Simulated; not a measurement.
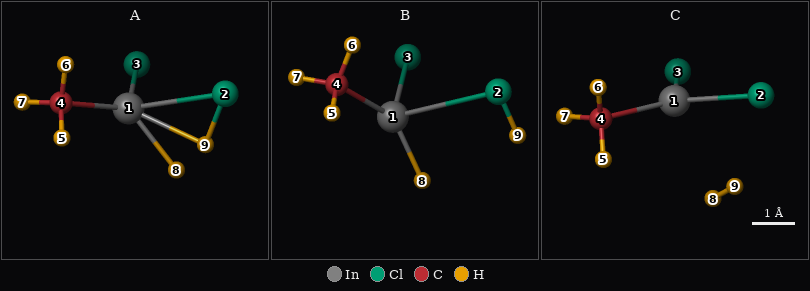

3 geometries from a converged minimum-energy path of CH5Cl2In, made up at the start of CH3Cl2In and H2, shuffled. Style: ball-and-stick. Shown from a free direction.

Theory: RKS BHLYP-D4/def2-SVP. Settings: 7 movable images; climbing image; force threshold 0.05 eV/Å; iteration limit 50; starting path through a guess of the saddle point.

Which frame is the top of the path?

A. In order along the path, whose images run from 0 to 8: C (image 1, +4.6 kJ/mol), A (image 3, +137.5 kJ/mol), B (image 5, +81.1 kJ/mol). Breaking: H8–H9 (0.75 → 1.10 at the top → 3.69 Å). Forming: Cl2–H9 (3.10 → 1.53 at the top → 1.30 Å), In1–H8 (2.79 → 1.89 at the top → 1.71 Å).

Limits of the set-up: the start holds two separate molecules, 2.7 Å apart at their closest, whose relative position is a soft coordinate.

Cost: 5.6 min on 2 threads of Intel(R) Xeon(R) Platinum 8259CL CPU @ 2.50GHz (Skylake/Cascade Lake), on a shared host, peak memory 0.29 GiB.
